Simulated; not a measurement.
# Layer-resolved density of states of Mg/Rh(111)

The density of states of Mg/Rh(111), projected onto the atoms of each layer (PBE, 6 × 6 k-points in the plane). Symbols along the top name the layers, the dashed line is the Fermi level. The brightest or darkest 1 % of values share one colour.

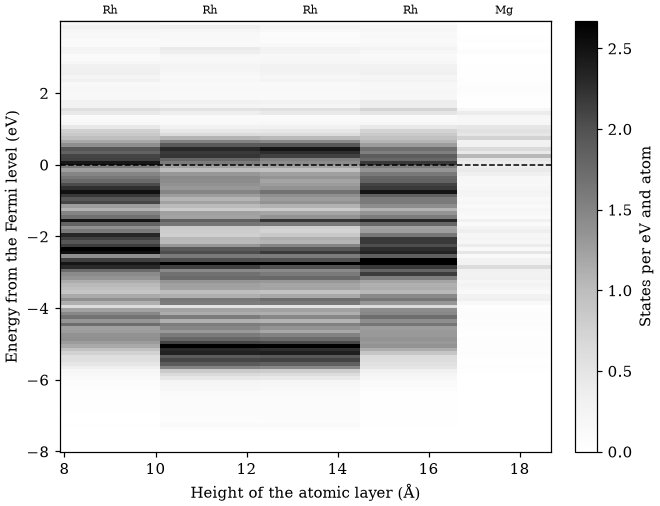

Within 1 eV of the Fermi level the Rh layer at 9.0 Å has the most states, 1.72 per eV and atom, and the Mg layer at 17.7 Å (one atom a cell, where full layers have four) the fewest, 0.39. There is one Mg atom to 25.0 Å² of surface. Mg sits on the upper face alone, in fcc hollows; whether it would rather sit elsewhere isn't told here. The lower face is bare.

Values given without a source come from calculations.

The run (relaxation of atoms and DOS, PBE, MgRh16, 17 atoms, k-mesh 6×6×1, cutoff 420 eV) took 2.5 min on 4 threads of Arm Neoverse V1, shared host.
